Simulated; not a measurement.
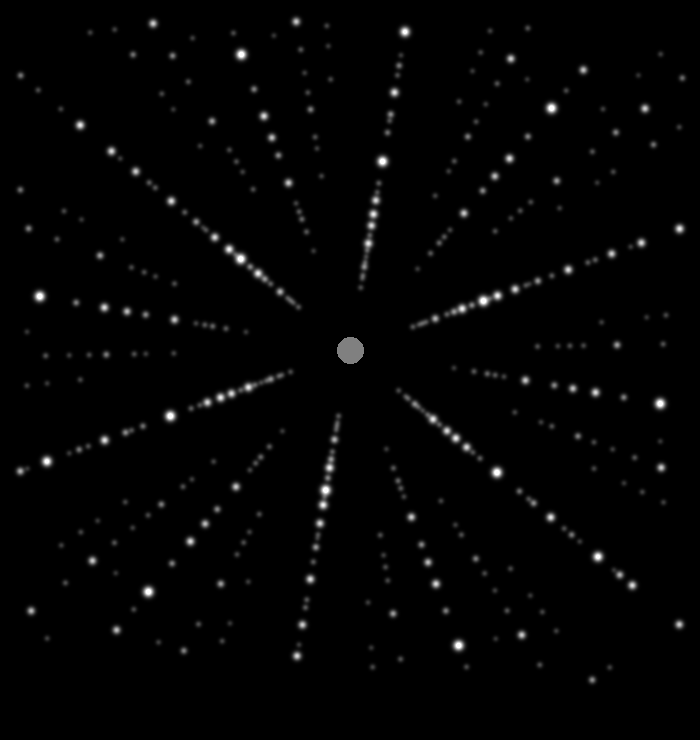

Simulated back-reflection Laue pattern (white X-rays, 0.45 to 2.2 Å, flat plate covering ±45° about the beam, kinematic intensities, seen from the source).

What symmetry does the pattern show?

Answer. 3m: a threefold axis with three mirror lines.

The crystal is FrNdTe2, space group R-3m (No. 166), a = 4.628 Å, c = 26.628 Å (hexagonal axes). Structure: the input geometry of an electronic-structure calculation (not necessarily at equilibrium); the starting structure was generated, so it need not be a known form of this composition.

Which direction points towards the source?

Answer. [001] or one equivalent to it by a rotation of the Laue group. In Laue class -3m no other family of directions with a member of indices 0 and ±1 has this symmetry.

Time and hardware: a run of the PBEsol fixed-volume relaxation behind this (4 atoms in its input) was stopped at its time limit after 66 s of wall time on 4 threads of Arm Neoverse N1. The host was shared, so the time is rough. The program was a development build.
